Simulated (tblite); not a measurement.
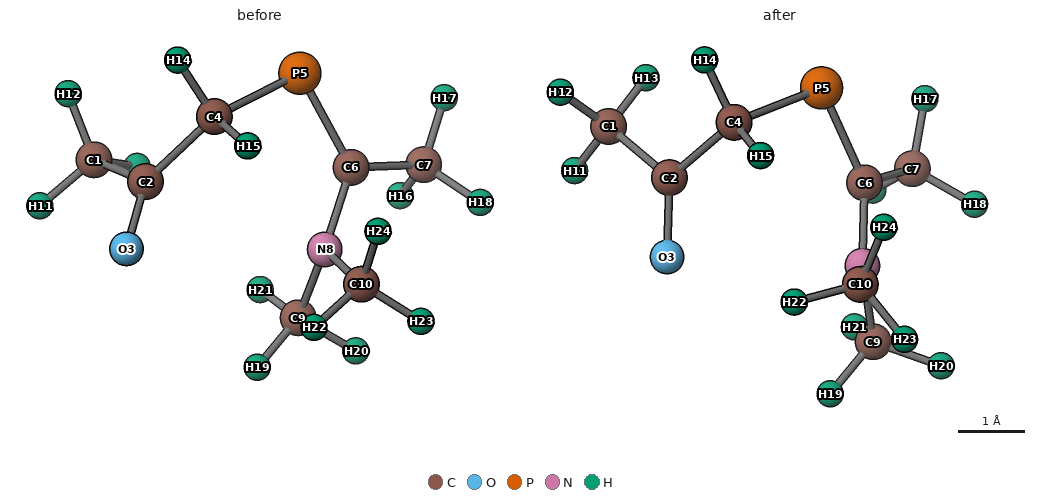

The structure of C7H14NOP before (left) and after (right) a relaxation, at one scale.

A ball-and-stick model, seen from a free direction.

The calculation used GFN2-xTB geometry optimisation, gas phase in tblite. 

Describe what moved and what it gained.

Answer. H13 moves most after the best rigid fit: 1.45 Å. By element the largest moves are H 1.45 Å, C 0.92 Å, O 0.82 Å, N 0.37 Å, P 0.23 Å. Some distances before and after: C2–O3 1.248 → 1.211 Å, C6–N8 1.387 → 1.352 Å, N8–C10 1.474 → 1.440 Å, C4–P5 1.872 → 1.902 Å. Among the angles between lasting bonds that change: C2–C4–P5 121.1° → 106.7°, P5–C6–N8 120.1° → 129.4°, P5–C6–C7 122.6° → 113.4°. Groups turn about C6–N8 by about 40°, N8–C10 by about 40°, C2–C4 by about 30°. The energy falls by 11.0 kcal/mol in 237 geometry steps. Cost: 2.4 s on 1 thread of Arm Neoverse V1, on a shared host.
